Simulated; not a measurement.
SnH2Cl2: molecular dynamics (part 1 of 3)

System: SnH2Cl2.
Method: RKS PBE-D4/def2-SVP.

It belongs to a series of runs on one base structure; here: dynamics from the highest image of the converged band. Figures and captions count atoms from 1; the log counts them from 0 in places.

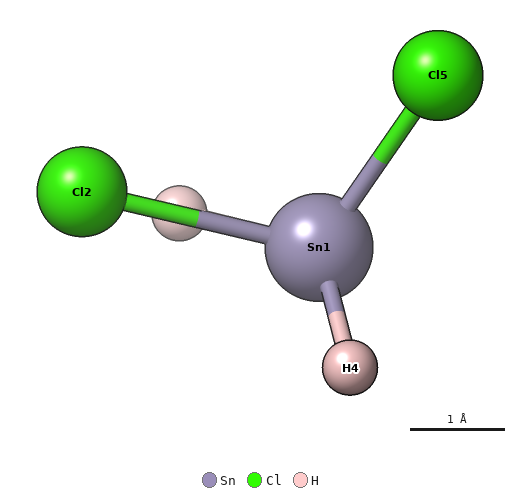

**Figure 1.** The starting structure (ball-and-stick view, seen at a tilt; atoms are numbered from 1 in the order of the input). Sticks mark near contacts.

### Input
```yaml
crystal:
  periodic: [false, false, false]
  atoms:
    - { symbol: Sn, position_ang: [0.280919, 0.078755, -0.415159] }
    - { symbol: Cl, position_ang: [1.254845, -0.021971, 2.043234] }
    - { symbol: H, position_ang: [1.901614, -0.087072, 0.340859] }
    - { symbol: H, position_ang: [-0.898812, 1.360294, -0.289706] }
    - { symbol: Cl, position_ang: [-1.061565, -1.876805, -0.633927] }
basis:
  gaussian: { orbitals: def2-SVP }
hamiltonian:
  xc: pbe
  dispersion: d4
md:
  timestep: 0.5
  n_steps: 200
  ensemble: nve
  temperature: 100.0
  initial_velocities: maxwell_boltzmann
  seed: 3931
```

Machine: 2 threads of Arm Neoverse V2, 24 GiB of memory available, shared host.

Command:
```bash
dft run input.yaml --threads 2 --pin off --max-ram 3072MiB --backend cpu --events-out ev --progress --plain --runs-dir out
```

### Log
```
Engine: dft, aarch64-unknown-linux-gnu
Functional definition: PBE
  parameter kappa = 0.804
  parameter beta = 0.06672455060314922
  exchange = pbe_x(kappa = kappa, mu = beta*pi^2/3)
  correlation = pbe_c(beta = beta)
797 factors; their error is unknown
mean field evaluation 1: about -30890.0248 eV, gradient 2.0e1 eV
mean field evaluation 2: about -30882.7294 eV, gradient 5.0e1 eV
mean field evaluation 4: about -30891.1778 eV, gradient 4.7e0 eV
mean field evaluation 8: about -30891.2375 eV, gradient 7.9e-2 eV
mean field -30891.23753284 eV, -1135.2320404991 hartree, gradient 5.4e-5 eV, S^2 0.000000; 0 other end points of the search recorded, 0 dependent functions left out
the calculation of the forces begins
reference -30891.23756692 eV, -1135.2320417513 hartree; 29, 29 occupied and 43, 43 virtual orbitals, 797 factors
md step     0: t =     0.00 fs  T =   100.0 K  F+E_penalty+E_count = -30891.36145652 eV  E_kin = 0.038778 eV  conserved = -30891.32267852 eV  (25 SCF iters)
these checks for a lower state are left out or cut short: starts, cluster_reference, orbital_swaps, neighbouring_geometries, increment
797 factors; their error is unknown
mean field evaluation 16: about -30891.2645 eV, gradient 2.6e-1 eV
mean field -30891.23747336 eV, -1135.2320383133 hartree, gradient 2.2e-5 eV, S^2 0.000000; 0 other end points of the search recorded, 0 dependent functions left out
the calculation of the forces begins
reference -30891.23750743 eV, -1135.2320395653 hartree; 29, 29 occupied and 43, 43 virtual orbitals, 797 factors
md step     1: t =     0.50 fs  T =    99.8 K  F+E_penalty+E_count = -30891.36138758 eV  E_kin = 0.038710 eV  conserved = -30891.32267789 eV  (27 SCF iters)
[... from here on the SCF iterations and repeated set-up lines of each step are left out, up to the last step ...]
md step     2: t =     1.00 fs  T =    99.3 K  F+E_penalty+E_count = -30891.36119244 eV  E_kin = 0.038516 eV  conserved = -30891.32267617 eV  (27 SCF iters)
md step     3: t =     1.50 fs  T =    98.6 K  F+E_penalty+E_count = -30891.36089931 eV  E_kin = 0.038226 eV  conserved = -30891.32267313 eV  (28 SCF iters)
md step     4: t =     2.00 fs  T =    97.7 K  F+E_penalty+E_count = -30891.36055342 eV  E_kin = 0.037884 eV  conserved = -30891.32266956 eV  (28 SCF iters)
md step     5: t =     2.50 fs  T =    96.8 K  F+E_penalty+E_count = -30891.36021121 eV  E_kin = 0.037546 eV  conserved = -30891.32266556 eV  (23 SCF iters)
md step     6: t =     3.00 fs  T =    96.1 K  F+E_penalty+E_count = -30891.35993634 eV  E_kin = 0.037275 eV  conserved = -30891.32266148 eV  (23 SCF iters)
md step     7: t =     3.50 fs  T =    95.8 K  F+E_penalty+E_count = -30891.35979386 eV  E_kin = 0.037136 eV  conserved = -30891.32265766 eV  (23 SCF iters)
md step     8: t =     4.00 fs  T =    95.9 K  F+E_penalty+E_count = -30891.35984485 eV  E_kin = 0.037190 eV  conserved = -30891.32265438 eV  (23 SCF iters)
md step     9: t =     4.50 fs  T =    96.7 K  F+E_penalty+E_count = -30891.36014189 eV  E_kin = 0.037490 eV  conserved = -30891.32265185 eV  (22 SCF iters)
md step    10: t =     5.00 fs  T =    98.2 K  F+E_penalty+E_count = -30891.36072596 eV  E_kin = 0.038076 eV  conserved = -30891.32265014 eV  (23 SCF iters)
md step    11: t =     5.50 fs  T =   100.5 K  F+E_penalty+E_count = -30891.36162516 eV  E_kin = 0.038976 eV  conserved = -30891.32264922 eV  (27 SCF iters)
md step    12: t =     6.00 fs  T =   103.7 K  F+E_penalty+E_count = -30891.36285518 eV  E_kin = 0.040206 eV  conserved = -30891.32264872 eV  (27 SCF iters)
md step    13: t =     6.50 fs  T =   107.7 K  F+E_penalty+E_count = -30891.36442267 eV  E_kin = 0.041774 eV  conserved = -30891.32264878 eV  (28 SCF iters)
md step    14: t =     7.00 fs  T =   112.6 K  F+E_penalty+E_count = -30891.36632833 eV  E_kin = 0.043679 eV  conserved = -30891.32264887 eV  (28 SCF iters)
md step    15: t =     7.50 fs  T =   118.4 K  F+E_penalty+E_count = -30891.36857294 eV  E_kin = 0.045924 eV  conserved = -30891.32264861 eV  (26 SCF iters)
md step    16: t =     8.00 fs  T =   125.1 K  F+E_penalty+E_count = -30891.37116316 eV  E_kin = 0.048516 eV  conserved = -30891.32264763 eV  (26 SCF iters)
md step    17: t =     8.50 fs  T =   132.7 K  F+E_penalty+E_count = -30891.37411742 eV  E_kin = 0.051472 eV  conserved = -30891.32264561 eV  (26 SCF iters)
md step    18: t =     9.00 fs  T =   141.4 K  F+E_penalty+E_count = -30891.37747137 eV  E_kin = 0.054829 eV  conserved = -30891.32264225 eV  (26 SCF iters)
md step    19: t =     9.50 fs  T =   151.2 K  F+E_penalty+E_count = -30891.38128225 eV  E_kin = 0.058645 eV  conserved = -30891.32263734 eV  (26 SCF iters)
md step    20: t =    10.00 fs  T =   162.5 K  F+E_penalty+E_count = -30891.38563230 eV  E_kin = 0.063001 eV  conserved = -30891.32263091 eV  (25 SCF iters)
md step    21: t =    10.50 fs  T =   175.4 K  F+E_penalty+E_count = -30891.39062998 eV  E_kin = 0.068007 eV  conserved = -30891.32262273 eV  (26 SCF iters)
md step    22: t =    11.00 fs  T =   190.3 K  F+E_penalty+E_count = -30891.39641075 eV  E_kin = 0.073798 eV  conserved = -30891.32261300 eV  (26 SCF iters)
md step    23: t =    11.50 fs  T =   207.7 K  F+E_penalty+E_count = -30891.40313526 eV  E_kin = 0.080533 eV  conserved = -30891.32260190 eV  (26 SCF iters)
md step    24: t =    12.00 fs  T =   228.0 K  F+E_penalty+E_count = -30891.41098642 eV  E_kin = 0.088397 eV  conserved = -30891.32258972 eV  (26 SCF iters)
md step    25: t =    12.50 fs  T =   251.7 K  F+E_penalty+E_count = -30891.42016487 eV  E_kin = 0.097588 eV  conserved = -30891.32257685 eV  (26 SCF iters)
md step    26: t =    13.00 fs  T =   279.3 K  F+E_penalty+E_count = -30891.43088322 eV  E_kin = 0.108319 eV  conserved = -30891.32256374 eV  (25 SCF iters)
md step    27: t =    13.50 fs  T =   311.5 K  F+E_penalty+E_count = -30891.44335919 eV  E_kin = 0.120808 eV  conserved = -30891.32255092 eV  (26 SCF iters)
md step    28: t =    14.00 fs  T =   348.8 K  F+E_penalty+E_count = -30891.45780794 eV  E_kin = 0.135269 eV  conserved = -30891.32253883 eV  (25 SCF iters)
md step    29: t =    14.50 fs  T =   391.7 K  F+E_penalty+E_count = -30891.47443476 eV  E_kin = 0.151907 eV  conserved = -30891.32252824 eV  (26 SCF iters)
md step    30: t =    15.00 fs  T =   440.7 K  F+E_penalty+E_count = -30891.49342706 eV  E_kin = 0.170908 eV  conserved = -30891.32251947 eV  (25 SCF iters)
md step    31: t =    15.50 fs  T =   496.2 K  F+E_penalty+E_count = -30891.51494846 eV  E_kin = 0.192436 eV  conserved = -30891.32251295 eV  (27 SCF iters, 3 dispersion substeps)
md step    32: t =    16.00 fs  T =   558.6 K  F+E_penalty+E_count = -30891.53913325 eV  E_kin = 0.216624 eV  conserved = -30891.32250908 eV  (26 SCF iters, 3 dispersion substeps)
md step    33: t =    16.50 fs  T =   628.1 K  F+E_penalty+E_count = -30891.56608224 eV  E_kin = 0.243574 eV  conserved = -30891.32250828 eV  (27 SCF iters, 3 dispersion substeps)
md step    34: t =    17.00 fs  T =   704.9 K  F+E_penalty+E_count = -30891.59585903 eV  E_kin = 0.273348 eV  conserved = -30891.32251095 eV  (26 SCF iters, 3 dispersion substeps)
md step    35: t =    17.50 fs  T =   789.0 K  F+E_penalty+E_count = -30891.62848649 eV  E_kin = 0.305969 eV  conserved = -30891.32251754 eV  (25 SCF iters, 3 dispersion substeps)
md step    36: t =    18.00 fs  T =   880.4 K  F+E_penalty+E_count = -30891.66394322 eV  E_kin = 0.341415 eV  conserved = -30891.32252838 eV  (24 SCF iters, 3 dispersion substeps)
md step    37: t =    18.50 fs  T =   978.9 K  F+E_penalty+E_count = -30891.70216060 eV  E_kin = 0.379617 eV  conserved = -30891.32254367 eV  (24 SCF iters, 3 dispersion substeps)
md step    38: t =    19.00 fs  T =  1084.3 K  F+E_penalty+E_count = -30891.74301979 eV  E_kin = 0.420456 eV  conserved = -30891.32256382 eV  (24 SCF iters, 3 dispersion substeps)
md step    39: t =    19.50 fs  T =  1195.9 K  F+E_penalty+E_count = -30891.78634643 eV  E_kin = 0.463757 eV  conserved = -30891.32258955 eV  (24 SCF iters, 3 dispersion substeps)
md step    40: t =    20.00 fs  T =  1313.3 K  F+E_penalty+E_count = -30891.83190064 eV  E_kin = 0.509279 eV  conserved = -30891.32262191 eV  (25 SCF iters, 3 dispersion substeps)
md step    41: t =    20.50 fs  T =  1435.6 K  F+E_penalty+E_count = -30891.87936318 eV  E_kin = 0.556702 eV  conserved = -30891.32266140 eV  (26 SCF iters, 3 dispersion substeps)
md step    42: t =    21.00 fs  T =  1561.8 K  F+E_penalty+E_count = -30891.92832610 eV  E_kin = 0.605618 eV  conserved = -30891.32270772 eV  (26 SCF iters, 3 dispersion substeps)
md step    43: t =    21.50 fs  T =  1690.5 K  F+E_penalty+E_count = -30891.97829440 eV  E_kin = 0.655535 eV  conserved = -30891.32275971 eV  (26 SCF iters, 3 dispersion substeps)
md step    44: t =    22.00 fs  T =  1820.3 K  F+E_penalty+E_count = -30892.02869638 eV  E_kin = 0.705880 eV  conserved = -30891.32281661 eV  (26 SCF iters, 3 dispersion substeps)
md step    45: t =    22.50 fs  T =  1949.6 K  F+E_penalty+E_count = -30892.07889203 eV  E_kin = 0.756014 eV  conserved = -30891.32287771 eV  (26 SCF iters, 3 dispersion substeps)
md step    46: t =    23.00 fs  T =  2076.5 K  F+E_penalty+E_count = -30892.12818435 eV  E_kin = 0.805244 eV  conserved = -30891.32294062 eV  (24 SCF iters, 3 dispersion substeps)
md step    47: t =    23.50 fs  T =  2199.3 K  F+E_penalty+E_count = -30892.17584794 eV  E_kin = 0.852846 eV  conserved = -30891.32300218 eV  (24 SCF iters, 3 dispersion substeps)
md step    48: t =    24.00 fs  T =  2316.0 K  F+E_penalty+E_count = -30892.22116731 eV  E_kin = 0.898107 eV  conserved = -30891.32306041 eV  (24 SCF iters, 3 dispersion substeps)
md step    49: t =    24.50 fs  T =  2425.0 K  F+E_penalty+E_count = -30892.26346761 eV  E_kin = 0.940354 eV  conserved = -30891.32311359 eV  (26 SCF iters, 3 dispersion substeps)
md step    50: t =    25.00 fs  T =  2524.6 K  F+E_penalty+E_count = -30892.30214160 eV  E_kin = 0.978982 eV  conserved = -30891.32315956 eV  (24 SCF iters, 3 dispersion substeps)
md step    51: t =    25.50 fs  T =  2613.6 K  F+E_penalty+E_count = -30892.33667867 eV  E_kin = 1.013482 eV  conserved = -30891.32319625 eV  (24 SCF iters, 3 dispersion substeps)
md step    52: t =    26.00 fs  T =  2690.9 K  F+E_penalty+E_count = -30892.36668936 eV  E_kin = 1.043466 eV  conserved = -30891.32322319 eV  (24 SCF iters, 3 dispersion substeps)
md step    53: t =    26.50 fs  T =  2755.9 K  F+E_penalty+E_count = -30892.39191673 eV  E_kin = 1.068677 eV  conserved = -30891.32323980 eV  (24 SCF iters, 3 dispersion substeps)
md step    54: t =    27.00 fs  T =  2808.3 K  F+E_penalty+E_count = -30892.41224125 eV  E_kin = 1.088994 eV  conserved = -30891.32324690 eV  (26 SCF iters, 3 dispersion substeps)
md step    55: t =    27.50 fs  T =  2848.1 K  F+E_penalty+E_count = -30892.42767304 eV  E_kin = 1.104428 eV  conserved = -30891.32324537 eV  (27 SCF iters, 3 dispersion substeps)
md step    56: t =    28.00 fs  T =  2875.6 K  F+E_penalty+E_count = -30892.43833942 eV  E_kin = 1.115104 eV  conserved = -30891.32323569 eV  (26 SCF iters, 3 dispersion substeps)
md step    57: t =    28.50 fs  T =  2891.5 K  F+E_penalty+E_count = -30892.44447249 eV  E_kin = 1.121253 eV  conserved = -30891.32321939 eV  (26 SCF iters, 3 dispersion substeps)
md step    58: t =    29.00 fs  T =  2896.5 K  F+E_penalty+E_count = -30892.44638608 eV  E_kin = 1.123187 eV  conserved = -30891.32319931 eV  (26 SCF iters, 3 dispersion substeps)
md step    59: t =    29.50 fs  T =  2891.5 K  F+E_penalty+E_count = -30892.44444064 eV  E_kin = 1.121264 eV  conserved = -30891.32317695 eV  (27 SCF iters, 3 dispersion substeps)
md step    60: t =    30.00 fs  T =  2877.6 K  F+E_penalty+E_count = -30892.43902057 eV  E_kin = 1.115868 eV  conserved = -30891.32315213 eV  (25 SCF iters, 3 dispersion substeps)
md step    61: t =    30.50 fs  T =  2855.7 K  F+E_penalty+E_count = -30892.43052596 eV  E_kin = 1.107399 eV  conserved = -30891.32312690 eV  (26 SCF iters, 3 dispersion substeps)
md step    62: t =    31.00 fs  T =  2827.0 K  F+E_penalty+E_count = -30892.41934660 eV  E_kin = 1.096243 eV  conserved = -30891.32310387 eV  (26 SCF iters, 3 dispersion substeps)
md step    63: t =    31.50 fs  T =  2792.2 K  F+E_penalty+E_count = -30892.40583279 eV  E_kin = 1.082750 eV  conserved = -30891.32308232 eV  (26 SCF iters, 3 dispersion substeps)
md step    64: t =    32.00 fs  T =  2752.2 K  F+E_penalty+E_count = -30892.39029668 eV  E_kin = 1.067235 eV  conserved = -30891.32306213 eV  (26 SCF iters, 3 dispersion substeps)
md step    65: t =    32.50 fs  T =  2707.6 K  F+E_penalty+E_count = -30892.37301205 eV  E_kin = 1.049967 eV  conserved = -30891.32304511 eV  (26 SCF iters, 3 dispersion substeps)
md step    66: t =    33.00 fs  T =  2659.1 K  F+E_penalty+E_count = -30892.35419613 eV  E_kin = 1.031165 eV  conserved = -30891.32303156 eV  (26 SCF iters, 3 dispersion substeps)
md step    67: t =    33.50 fs  T =  2607.1 K  F+E_penalty+E_count = -30892.33400855 eV  E_kin = 1.010989 eV  conserved = -30891.32301937 eV  (26 SCF iters, 3 dispersion substeps)
md step    68: t =    34.00 fs  T =  2551.9 K  F+E_penalty+E_count = -30892.31257356 eV  E_kin = 0.989565 eV  conserved = -30891.32300816 eV  (26 SCF iters, 3 dispersion substeps)
md step    69: t =    34.50 fs  T =  2493.7 K  F+E_penalty+E_count = -30892.28998781 eV  E_kin = 0.966989 eV  conserved = -30891.32299856 eV  (26 SCF iters, 3 dispersion substeps)
md step    70: t =    35.00 fs  T =  2432.6 K  F+E_penalty+E_count = -30892.26632066 eV  E_kin = 0.943331 eV  conserved = -30891.32298943 eV  (26 SCF iters, 3 dispersion substeps)
md step    71: t =    35.50 fs  T =  2369.0 K  F+E_penalty+E_count = -30892.24163239 eV  E_kin = 0.918654 eV  conserved = -30891.32297840 eV  (26 SCF iters, 3 dispersion substeps)
md step    72: t =    36.00 fs  T =  2302.9 K  F+E_penalty+E_count = -30892.21600058 eV  E_kin = 0.893035 eV  conserved = -30891.32296520 eV  (26 SCF iters, 3 dispersion substeps)
md step    73: t =    36.50 fs  T =  2234.7 K  F+E_penalty+E_count = -30892.18953225 eV  E_kin = 0.866583 eV  conserved = -30891.32294943 eV  (26 SCF iters, 3 dispersion substeps)
md step    74: t =    37.00 fs  T =  2164.7 K  F+E_penalty+E_count = -30892.16237482 eV  E_kin = 0.839445 eV  conserved = -30891.32292989 eV  (27 SCF iters, 3 dispersion substeps)
md step    75: t =    37.50 fs  T =  2093.5 K  F+E_penalty+E_count = -30892.13473219 eV  E_kin = 0.811826 eV  conserved = -30891.32290591 eV  (26 SCF iters, 3 dispersion substeps)
md step    76: t =    38.00 fs  T =  2021.8 K  F+E_penalty+E_count = -30892.10687671 eV  E_kin = 0.784000 eV  conserved = -30891.32287708 eV  (26 SCF iters, 3 dispersion substeps)
md step    77: t =    38.50 fs  T =  1950.4 K  F+E_penalty+E_count = -30892.07915423 eV  E_kin = 0.756310 eV  conserved = -30891.32284436 eV  (26 SCF iters, 3 dispersion substeps)
md step    78: t =    39.00 fs  T =  1880.4 K  F+E_penalty+E_count = -30892.05197809 eV  E_kin = 0.729170 eV  conserved = -30891.32280811 eV  (27 SCF iters, 3 dispersion substeps)
md step    79: t =    39.50 fs  T =  1813.0 K  F+E_penalty+E_count = -30892.02582032 eV  E_kin = 0.703050 eV  conserved = -30891.32276992 eV  (27 SCF iters, 3 dispersion substeps)
md step    80: t =    40.00 fs  T =  1749.6 K  F+E_penalty+E_count = -30892.00119299 eV  E_kin = 0.678462 eV  conserved = -30891.32273116 eV  (25 SCF iters, 3 dispersion substeps)
md step    81: t =    40.50 fs  T =  1691.5 K  F+E_penalty+E_count = -30891.97862560 eV  E_kin = 0.655931 eV  conserved = -30891.32269411 eV  (27 SCF iters, 3 dispersion substeps)
md step    82: t =    41.00 fs  T =  1640.0 K  F+E_penalty+E_count = -30891.95863518 eV  E_kin = 0.635974 eV  conserved = -30891.32266071 eV  (26 SCF iters, 3 dispersion substeps)
md step    83: t =    41.50 fs  T =  1596.4 K  F+E_penalty+E_count = -30891.94169587 eV  E_kin = 0.619063 eV  conserved = -30891.32263289 eV  (24 SCF iters, 3 dispersion substeps)
md step    84: t =    42.00 fs  T =  1561.7 K  F+E_penalty+E_count = -30891.92820859 eV  E_kin = 0.605596 eV  conserved = -30891.32261237 eV  (24 SCF iters, 3 dispersion substeps)
md step    85: t =    42.50 fs  T =  1536.6 K  F+E_penalty+E_count = -30891.91847440 eV  E_kin = 0.595874 eV  conserved = -30891.32260051 eV  (24 SCF iters, 3 dispersion substeps)
md step    86: t =    43.00 fs  T =  1521.7 K  F+E_penalty+E_count = -30891.91267384 eV  E_kin = 0.590076 eV  conserved = -30891.32259794 eV  (24 SCF iters, 3 dispersion substeps)
md step    87: t =    43.50 fs  T =  1517.0 K  F+E_penalty+E_count = -30891.91085491 eV  E_kin = 0.588250 eV  conserved = -30891.32260481 eV  (24 SCF iters, 3 dispersion substeps)
md step    88: t =    44.00 fs  T =  1522.3 K  F+E_penalty+E_count = -30891.91292884 eV  E_kin = 0.590308 eV  conserved = -30891.32262061 eV  (24 SCF iters, 3 dispersion substeps)
md step    89: t =    44.50 fs  T =  1537.0 K  F+E_penalty+E_count = -30891.91867460 eV  E_kin = 0.596030 eV  conserved = -30891.32264435 eV  (25 SCF iters, 3 dispersion substeps)
md step    90: t =    45.00 fs  T =  1560.4 K  F+E_penalty+E_count = -30891.92775159 eV  E_kin = 0.605077 eV  conserved = -30891.32267464 eV  (24 SCF iters, 3 dispersion substeps)
md step    91: t =    45.50 fs  T =  1591.1 K  F+E_penalty+E_count = -30891.93972026 eV  E_kin = 0.617011 eV  conserved = -30891.32270961 eV  (24 SCF iters, 3 dispersion substeps)
md step    92: t =    46.00 fs  T =  1628.0 K  F+E_penalty+E_count = -30891.95407006 eV  E_kin = 0.631323 eV  conserved = -30891.32274692 eV  (24 SCF iters, 3 dispersion substeps)
md step    93: t =    46.50 fs  T =  1669.7 K  F+E_penalty+E_count = -30891.97025219 eV  E_kin = 0.647468 eV  conserved = -30891.32278448 eV  (26 SCF iters, 3 dispersion substeps)
md step    94: t =    47.00 fs  T =  1714.6 K  F+E_penalty+E_count = -30891.98771180 eV  E_kin = 0.664891 eV  conserved = -30891.32282045 eV  (26 SCF iters, 3 dispersion substeps)
md step    95: t =    47.50 fs  T =  1761.5 K  F+E_penalty+E_count = -30892.00591661 eV  E_kin = 0.683063 eV  conserved = -30891.32285342 eV  (26 SCF iters, 3 dispersion substeps)
md step    96: t =    48.00 fs  T =  1809.0 K  F+E_penalty+E_count = -30892.02437953 eV  E_kin = 0.701497 eV  conserved = -30891.32288238 eV  (26 SCF iters, 3 dispersion substeps)
md step    97: t =    48.50 fs  T =  1856.1 K  F+E_penalty+E_count = -30892.04267569 eV  E_kin = 0.719769 eV  conserved = -30891.32290719 eV  (26 SCF iters, 3 dispersion substeps)
md step    98: t =    49.00 fs  T =  1901.9 K  F+E_penalty+E_count = -30892.06045030 eV  E_kin = 0.737523 eV  conserved = -30891.32292686 eV  (26 SCF iters, 3 dispersion substeps)
md step    99: t =    49.50 fs  T =  1945.6 K  F+E_penalty+E_count = -30892.07742329 eV  E_kin = 0.754481 eV  conserved = -30891.32294226 eV  (26 SCF iters, 3 dispersion substeps)
md step   100: t =    50.00 fs  T =  1986.8 K  F+E_penalty+E_count = -30892.09338172 eV  E_kin = 0.770427 eV  conserved = -30891.32295435 eV  (25 SCF iters, 3 dispersion substeps)
md step   101: t =    50.50 fs  T =  2024.9 K  F+E_penalty+E_count = -30892.10816744 eV  E_kin = 0.785203 eV  conserved = -30891.32296395 eV  (26 SCF iters, 3 dispersion substeps)
md step   102: t =    51.00 fs  T =  2059.6 K  F+E_penalty+E_count = -30892.12166223 eV  E_kin = 0.798690 eV  conserved = -30891.32297216 eV  (26 SCF iters, 3 dispersion substeps)
md step   103: t =    51.50 fs  T =  2090.9 K  F+E_penalty+E_count = -30892.13377196 eV  E_kin = 0.810792 eV  conserved = -30891.32297985 eV  (26 SCF iters, 3 dispersion substeps)
md step   104: t =    52.00 fs  T =  2118.3 K  F+E_penalty+E_count = -30892.14441300 eV  E_kin = 0.821425 eV  conserved = -30891.32298763 eV  (26 SCF iters, 3 dispersion substeps)
md step   105: t =    52.50 fs  T =  2141.7 K  F+E_penalty+E_count = -30892.15350175 eV  E_kin = 0.830506 eV  conserved = -30891.32299589 eV  (26 SCF iters, 3 dispersion substeps)
```

Cost: the PBE-D4/def2-SVP dynamics run behind this (5 atoms in its input) took 2.8 min of wall time on 2 threads of Arm Neoverse V2. The machine was shared with other jobs. The program was a development build.
